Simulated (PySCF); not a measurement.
## Two runs on CHNNo

System: CHNNo, charge +2.
Method of run 1: RKS TPSS, No Stuttgart RSC 1997 with ECP60, N def2-SVP, C def2-SVP, H def2-SVP; non-relativistic Hamiltonian with a scalar-relativistic core potential; density fitting (PySCF 2.14.0).

Text and figures count atoms from 1; the logs count them from 0 in places.

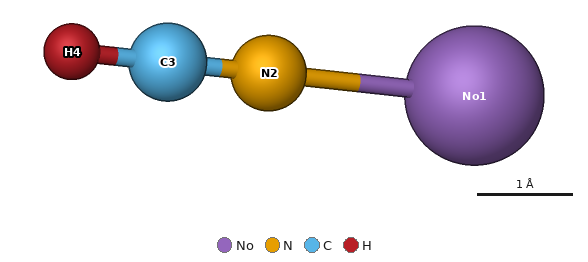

The input geometry (ball-and-stick view, seen at a tilt; atoms are numbered from 1 in the order of the input). Sticks mark near contacts. Bond lengths as drawn: C–H 1.10 Å, C–N 1.15 Å and N–No 2.35 Å.

**Input, run 1**
```python
mol = gto.M(atom='''
No     0.00000    -0.00000    -0.09366
N      0.00000     0.00000     2.25831
C     -0.00000     0.00000     3.41064
H      0.00000     0.00000     4.50650''',
    basis={'No': 'Stuttgart RSC 1997', 'N': 'def2-SVP', 'C': 'def2-SVP', 'H': 'def2-SVP'},
    ecp={'No': 'Stuttgart RSC 1997'},
    charge=2, spin=0)
mf = dft.RKS(mol, xc='TPSS')
mf.grids.atom_grid = (75, 302)  # f atoms: at least (60, 302), unpruned
mf = mf.density_fit()  # No AutoAux, N def2-universal-JKFIT, C def2-universal-JKFIT, H def2-universal-JKFIT
mf.conv_tol = 1e-08; mf.max_cycle = 55
mf.kernel(dm0)
```

The script is an equivalent of the set-up of the self-consistent field. The run itself was carried out by a driver, which started from the orbitals of the step before it where there was one and computed the further properties.

Command:
```bash
OMP_NUM_THREADS=2 python <driver script>
```

Hardware: 2 threads of Arm Neoverse V2, 24 GiB of memory available, shared host.

**Output (run 1)**
```
init E= -1041.28628022936
  HOMO = -0.616102794202001  LUMO = -0.488397286237358  gap/eV = 3.47504
cycle= 1 E= -1041.28895177679  delta_E= -0.00267  |g|= 0.37  |ddm|= 1.18
  HOMO = -0.605250445071855  LUMO = -0.488878111601064  gap/eV = 3.16665
cycle= 2 E= -1041.26108699481  delta_E= 0.0279  |g|= 0.932  |ddm|= 1.29
  HOMO = -0.645505470047428  LUMO = -0.492044048559819  gap/eV = 4.17590
cycle= 3 E= -1041.29153482888  delta_E= -0.0304  |g|= 0.217  |ddm|= 0.893
  HOMO = -0.626524925293279  LUMO = -0.489723173725327  gap/eV = 3.72257
cycle= 4 E= -1041.29399575271  delta_E= -0.00246  |g|= 0.00722  |ddm|= 0.0904
  HOMO = -0.626985496663184  LUMO = -0.489969500717613  gap/eV = 3.72840
cycle= 5 E= -1041.29400002854  delta_E= -4.28e-06  |g|= 0.006  |ddm|= 0.00826
  HOMO = -0.627003945154398  LUMO = -0.489927693972319  gap/eV = 3.73003
cycle= 6 E= -1041.29400775877  delta_E= -7.73e-06  |g|= 0.00112  |ddm|= 0.00417
  HOMO = -0.626945724804015  LUMO = -0.489904629636307  gap/eV = 3.72908
cycle= 7 E= -1041.29400804385  delta_E= -2.85e-07  |g|= 0.000192  |ddm|= 0.00103
  HOMO = -0.626938415857221  LUMO = -0.489904966003497  gap/eV = 3.72887
cycle= 8 E= -1041.29400804768  delta_E= -3.84e-09  |g|= 5.95e-05  |ddm|= 0.000134
  HOMO = -0.626929687200805  LUMO = -0.489903186598372  gap/eV = 3.72868
Extra cycle  E= -1041.29400804648  delta_E= 1.2e-09  |g|= 0.000143  |ddm|= 0.000129
converged SCF energy = -1041.29400804648
```

The input of run 2 differs as follows (lines with − go, lines with + come):
```diff
-mf = dft.RKS(mol, xc='TPSS')
+mf = dft.RKS(mol, xc='PBE0')
-mf.conv_tol = 1e-08; mf.max_cycle = 55
+mf.conv_tol = 1e-09; mf.max_cycle = 55
```

Predict how the results change.

The total energies belong to different methods, so their difference says nothing on which is more stable or more accurate. The largest force goes from 1.257 to 0.004 eV/Å. The HOMO goes from −17.06 to −19.80 eV. The LUMO goes from −13.33 to −12.62 eV. The functional changes from TPSS to PBE0. Exact exchange removes part of the self-interaction error of semilocal functionals, which pushes filled and empty levels apart. The SCF takes 5 iterations against 8. On the same kind of shared host run 2 took about 1.9 times as long.

**Output (run 2)**
```
init E= -1041.07990328457
  HOMO = -0.727566430336477  LUMO = -0.463954208187747  gap/eV = 7.17325
cycle= 1 E= -1041.07990330195  delta_E= -1.74e-08  |g|= 0.00095  |ddm|= 0.000946
  HOMO = -0.727461948339294  LUMO = -0.463944835293425  gap/eV = 7.17067
cycle= 2 E= -1041.07990309771  delta_E= 2.04e-07  |g|= 0.00248  |ddm|= 0.00277
  HOMO = -0.727580800287152  LUMO = -0.463953997743534  gap/eV = 7.17365
cycle= 3 E= -1041.07990333216  delta_E= -2.34e-07  |g|= 0.000241  |ddm|= 0.00226
  HOMO = -0.727554601317919  LUMO = -0.46395134826685  gap/eV = 7.17301
cycle= 4 E= -1041.07990333509  delta_E= -2.93e-09  |g|= 3.25e-05  |ddm|= 0.000141
  HOMO = -0.727556487270618  LUMO = -0.463952111972251  gap/eV = 7.17304
cycle= 5 E= -1041.07990333522  delta_E= -1.37e-10  |g|= 1.29e-05  |ddm|= 2.01e-05
  HOMO = -0.727558883684073  LUMO = -0.463952049346016  gap/eV = 7.17311
Extra cycle  E= -1041.07990333512  delta_E= 1e-10  |g|= 3.77e-05  |ddm|= 2.75e-05
converged SCF energy = -1041.07990333512
```

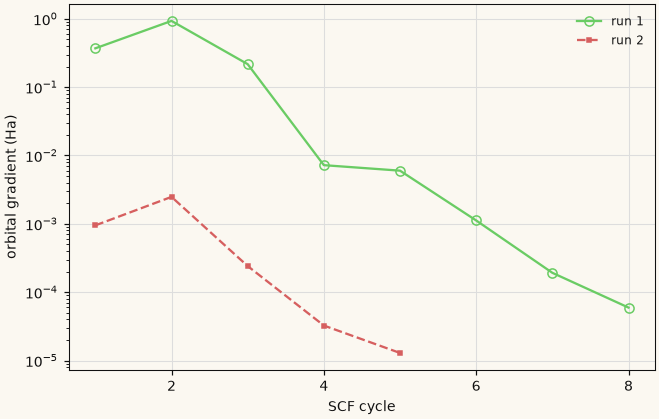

Convergence of the two runs: orbital gradient against the SCF cycle. Run 1 takes 8 cycles in all, and run 2 takes 5.

**The two runs side by side**

```tsv
quantity	run 1	run 2
outcome	converged	converged
total energy (hartree)	−1041.294008	−1041.079903
HOMO (eV)	−17.06	−19.80
LUMO (eV)	−13.33	−12.62
largest force (eV/Å)	1.257	0.004
SCF iterations	8	5
basis functions	120	120
wall time (shared host)	9.6 s	19 s
```
